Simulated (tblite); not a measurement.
# C4H13NSSi2: the cost of one run

Programs: tblite 0.8.0 and PySCF 2.14.0, with density-fitted response routines of our own. Each step states its level of theory. These are calculated values for one molecule in the gas phase, unless marked as measured. Atoms are numbered from 0 throughout.

**1. The molecule as given**

21 atoms, charge 0, multiplicity 1; geometry from: force field or distance geometry start.

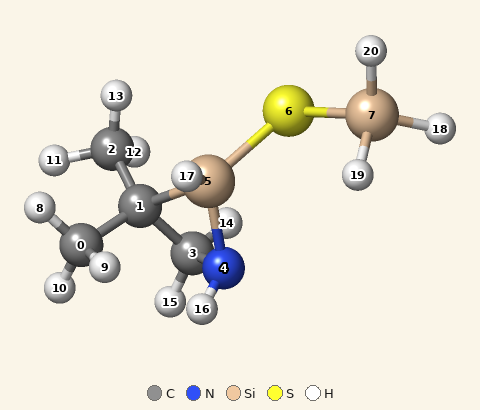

As it starts; carbon grey, nitrogen blue, silicon light orange, sulfur yellow, hydrogen white, atoms numbered; sticks join atoms by distance.

**2. Optimising the geometry with GFN2-xTB**

Job settings and geometry (Å):

```
{"job": {"kind": "relax", "xc": "GFN2-xTB", "basis": "xTB"}, "charge": 0, "multiplicity": 1}
C     -2.060800     0.798300     0.900400
C     -1.186200    -0.008300    -0.040700
C     -1.708300     0.016100    -1.430300
C     -0.861300    -1.398500     0.452200
N      0.114700    -0.795700     1.350300
Si     0.574700     0.488400     0.200400
S      1.990700    -0.236000    -1.215700
Si     3.956200     0.090900    -0.368200
H     -2.406100     1.737200     0.407700
H     -1.402600     1.132400     1.737300
H     -2.901800     0.188100     1.286500
H     -2.782600     0.363000    -1.355100
H     -1.788700    -1.008000    -1.857300
H     -1.185600     0.715500    -2.103000
H     -0.425300    -2.015100    -0.348700
H     -1.675400    -1.919200     1.007800
H     -0.229800    -0.488900     2.272200
H      0.825900     1.801500     0.770000
H      4.745200    -1.133500    -0.380900
H      3.783000     0.464200     1.052200
H      4.615100     1.224600    -1.028300
```

On the command line:

```console
$ OMP_NUM_THREADS=1 python probes_run.py task.json out
```

One launch serves the whole session: the jobs run in the order shown.

**Question.** How long does this first job take on 1 thread of Arm Neoverse N1, shared host, and how much memory does it need?

About 3 s, with a peak of 0.18 GiB.
